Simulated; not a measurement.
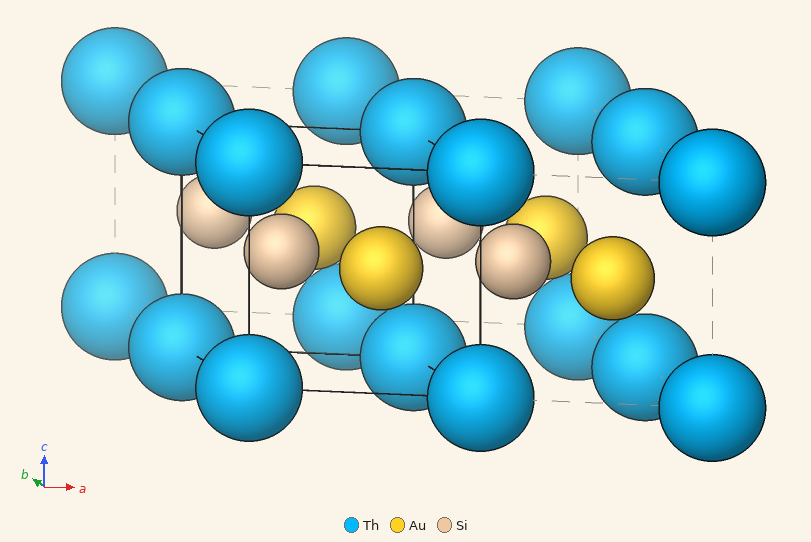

This spheres-only model is shown slightly off an axis. One conventional unit cell is drawn solid; the view covers 2×2×1 cells.

Describe the arrangement of the atoms.

This is ThSiAu. It takes space group P-6m2 (No. 187) on a primitive hexagonal lattice. The cell holds 3 atoms (1 Th, 1 Si, 1 Au), Z = 1. Th is surrounded by six Au and six Si. The coordination shell of Au holds six Th and three Si. The Si atoms are each bonded to six Th and three Au.

Its origin is a structure type known for this compound. The cell was then set to another volume. It was relaxed at fixed volume with DFT PBEsol, scalar-relativistic, plane waves, PAW.

Timing: the PBEsol fixed-volume relaxation behind this (3 atoms in its input) took 8.5 s (wall time) on 4 threads (processor not recorded). The program was a development build.
